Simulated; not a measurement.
# How the atoms sit in GaP

GaP (space group Fm3̄m, No. 225); a = 5.090 Å. The picture shows the structure after relaxing cell and atoms with PBEsol.

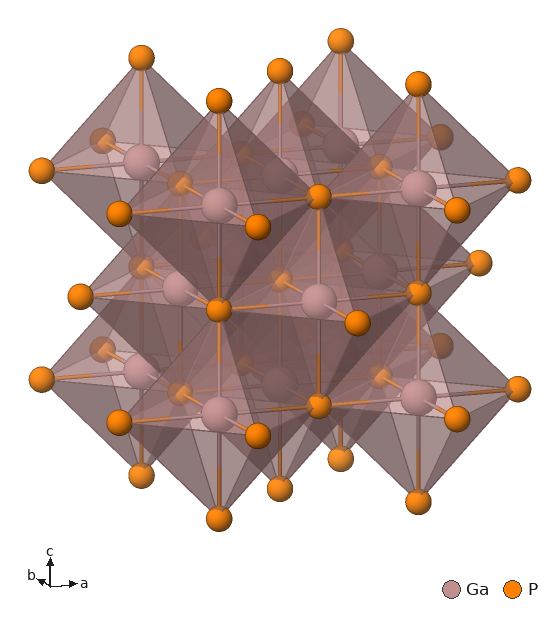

The Ga atoms sit inside the shaded polyhedra. Thin lines mark the conventional cell. Atoms beyond the cell are drawn where they complete the neighbours of those inside.

Each Ga has six P neighbours, 2.54 Å away, at the corners of a regular octahedron. The GaP₆ octahedra share edges and corners with one another. Each P is bound to six Ga. Taken together, the bonds run through the whole crystal in three dimensions.

The conventional cell holds 4 formula units in 131.9 Å³, which makes a density of 5.07 g/cm³. The structure was constructed for the calculation and doesn't come from an experiment.

Cost of the run (cell relaxation, PBEsol, GaP, 2 atoms, k-mesh 12×12×12, cutoff 420 eV): 1.3 s of wall time on 4 threads of Arm Neoverse V2, shared host.
